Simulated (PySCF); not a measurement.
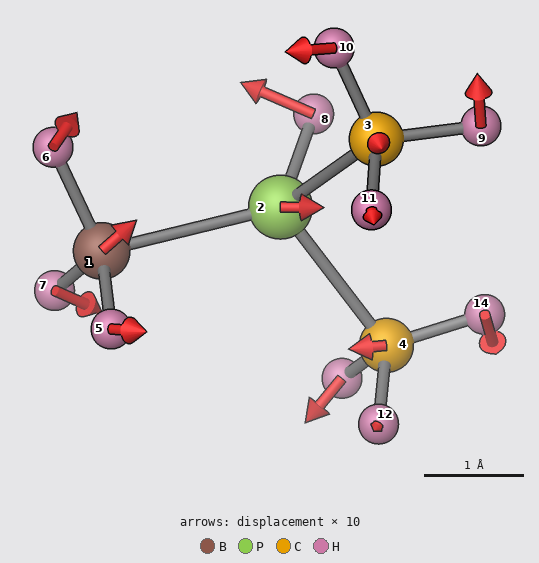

This is a relaxation of C$_{2}$H$_{10}$BP. The starting structure is drawn; red arrows show the displacements, 10 times their true length. The two geometries are superimposed by the best rigid fit.

A ball-and-stick model, seen from a free direction.

The start comes from GFN2-xTB. Its atoms were then displaced at random by about 0.01 Å.

Computed with PBE0-D3(BJ)/def2-SVP geometry optimisation, gas phase in PySCF. 

Which element moves most?

Hydrogen: up to 0.083 Å, against 0.049 Å for boron.

What happened in the run?

Over 4 geometry steps the energy falls by 0.203 eV. An H atom moves most after the best rigid fit: 0.083 Å. Largest moves by element: H 0.083 Å, B 0.049 Å, P 0.046 Å, C 0.040 Å. Near-neighbour distances that change, for instance: B–H 1.169 → 1.222 Å, C–H 1.050 → 1.099 Å, C–P 1.865 → 1.821 Å, C–H 1.076 → 1.099 Å. Among the angles between lasting bonds that change: B–P–H 121.9° → 115.9°, C–P–H 98.1° → 102.3°, H–C–H 113.6° → 109.6°. The run took 18 s on 1 thread of Arm Neoverse V1, with other jobs on the host.
